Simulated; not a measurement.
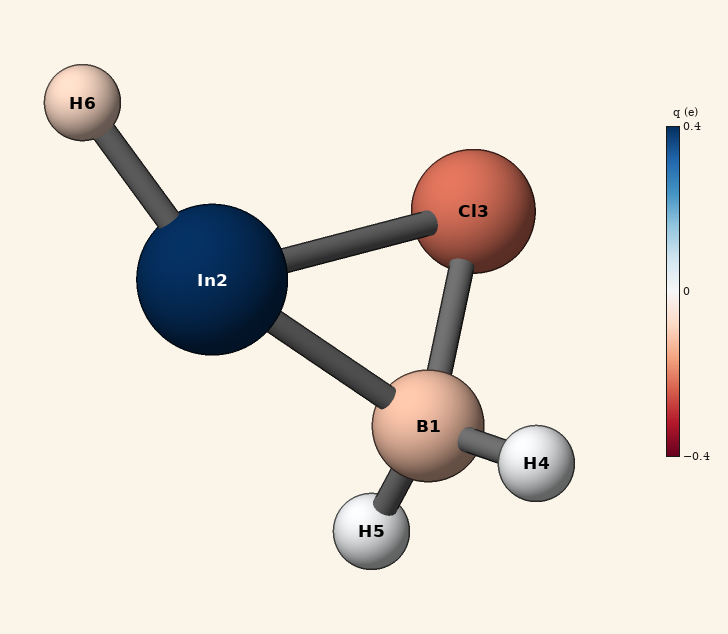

Atoms are coloured by their Mulliken charges. The geometry was computed by an optimisation with PBE0-D4/def2-TZVP. No frequency run is at hand to confirm it as a minimum. Properties computed with RKS PBE0-D4/def2-TZVP, core potentials on In.

Which atom carries the highest charge (most positive or least negative)?

In2 (0.40 e).

And the lowest?

Cl3 (−0.22 e).

Give the Mulliken charges atom by atom.

```
atom  value (e)
  B1      −0.11
 In2       0.40
 Cl3      −0.22
  H4       0.01
  H5       0.01
  H6      −0.08
```

Mulliken values depend strongly on the basis set and can even reverse the polarity of a bond.

Time and hardware: the PBE0-D4/def2-TZVP run behind this (6 atoms in its input) took 25 s (wall time) on 2 threads of Arm Neoverse V1. The host was shared with other jobs. The program was a development build.
